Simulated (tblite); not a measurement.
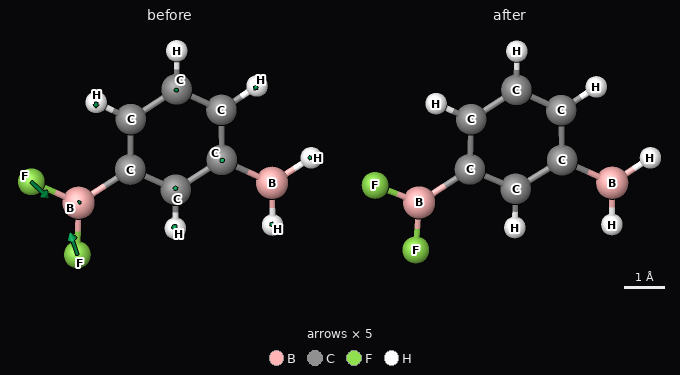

The structure of C6H6B2F2 before (left) and after (right) a relaxation, at one scale. The green arrows give the displacements, magnified 5 times.

The picture is a ball-and-stick view, seen at a tilt.

All numbers below come from GFN2-xTB geometry optimisation, gas phase (tblite). 

**Summarise the run.**

After 15 geometry steps the energy has fallen by 0.645 eV. The largest move after the best rigid fit is that of an F atom, 0.15 Å. By element the largest moves are F 0.15 Å, H 0.03 Å, C 0.03 Å, B 0.02 Å. Near-neighbour distances that change, for instance: B–F 1.452 → 1.321 Å, B–H 1.192 → 1.169 Å, B–C 1.576 → 1.553 Å, C–H 1.099 → 1.081 Å. Bond angles that change, for instance: F–B–F 119.0° → 113.8°, C–B–F 120.3° → 123.3°, C–C–C 120.0° → 122.7°. Cost: 0.1 s on 1 thread of Arm Neoverse V1 (shared host).
